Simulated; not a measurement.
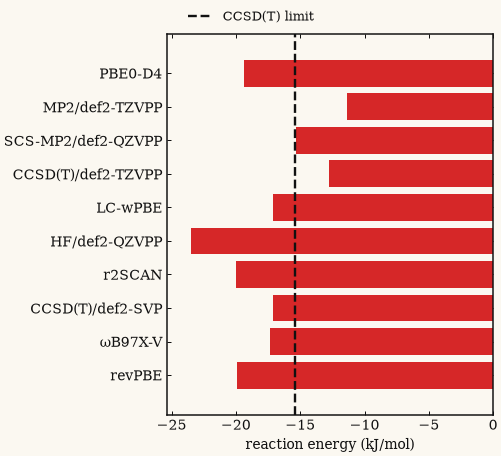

Electronic reaction energy of CH₅Cl₂NSn (C[NH][SnH]([Cl])[Cl]) + AlH₂SBr ([SH][AlH][Br]) → SnHBrCl₂ ([Cl][SnH]([Cl])[Br]) + CH₆AlNS (C[NH][AlH][SH]) (SMILES in brackets) at several levels (functionals in def2-TZVPP unless a basis is named), isolated molecules at PBE0-D4 triple-zeta geometries, minima by their frequencies, no zero-point or thermal terms. The line is frozen-core CCSD(T) at the basis limit (MP2 extrapolated from triple and quadruple zeta, plus CCSD(T) less MP2 in a smaller set). No dispersion term is added to LC-wPBE, r2SCAN and revPBE. The distance of MP2/def2-TZVPP, SCS-MP2/def2-QZVPP, CCSD(T)/def2-TZVPP and CCSD(T)/def2-SVP to the limit includes basis error. Core potentials past Kr.

Q: What range do the values span, the line included?

A: From −23.5 kJ/mol (HF/def2-QZVPP) to −11.4 kJ/mol (MP2/def2-TZVPP).

Q: Give the values.

A:
```tsv
level	kJ/mol	less CCSD(T) limit
PBE0-D4	−19.3	−3.9
MP2/def2-TZVPP	−11.4	4.0
SCS-MP2/def2-QZVPP	−15.4	0.1
CCSD(T)/def2-TZVPP	−12.8	2.7
LC-wPBE	−17.1	−1.7
HF/def2-QZVPP	−23.5	−8.1
r2SCAN	−20.0	−4.6
CCSD(T)/def2-SVP	−17.1	−1.7
ωB97X-V	−17.3	−1.9
revPBE	−19.9	−4.5
CCSD(T) limit	−15.4	0.0
```

Caveats: no scalar relativity up to krypton; outer-core shells are correlated without core-valence functions, which makes the correlated values less sure; spin-orbit coupling is left out, and with Sn it can shift these values; one conformer of each flexible molecule.
